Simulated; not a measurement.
System: KNb, space group Fm-3m (No. 225), 2 atoms in the cell.

```cif
data_structure
_symmetry_space_group_name_H-M 'Fm-3m'
_symmetry_Int_Tables_number 225
_cell_length_a 6.3148
_cell_length_b 6.3148
_cell_length_c 6.3148
_cell_angle_alpha 90.000
_cell_angle_beta 90.000
_cell_angle_gamma 90.000
_cell_volume 251.81
loop_
_atom_site_label
_atom_site_type_symbol
_atom_site_symmetry_multiplicity
_atom_site_Wyckoff_symbol
_atom_site_fract_x
_atom_site_fract_y
_atom_site_fract_z
_atom_site_occupancy
K1 K 4 a 0.00000 0.00000 0.00000 1
Nb1 Nb 4 b 0.50000 0.00000 0.00000 1
```

Computed with an electronic-structure code: DFT with PBE, PAW plane waves, spin-orbit coupling, 5×5×5 k mesh, 420 eV cutoff, Fermi-Dirac smearing of 0.1 eV.

What does the calculation give for the electronic structure?

It is a metal. The density of states at the Fermi level is about 3.9 per eV and cell (mean within 0.25 eV), or 2 per atom. By projected weight, the states within 0.3 eV of the Fermi level are Nb 4d (85 %). Over the range shown, the centre of the Nb 4d weight lies 0.3 eV above the Fermi level, and about 45 % of the shell is filled.

The run is magnetic, with a net spin moment of 3.3 μB a cell, so time reversal doesn't pair the spinor levels. The structure was built from a prototype or by substitution, so it need not be a known phase.

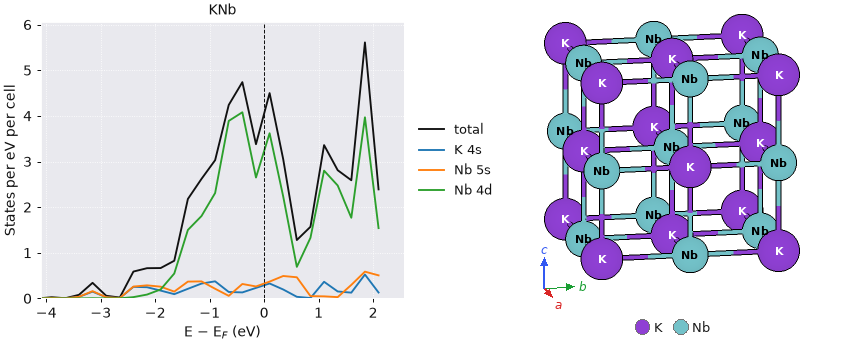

Density of states, beside the structure. Energies are counted from the Fermi level. The partial curves are projected on Löwdin-orthogonalised atomic shells.

Timing: the run behind this (2 atoms in its input) took 12 s on 2 threads (processor not recorded). The program was a development build.
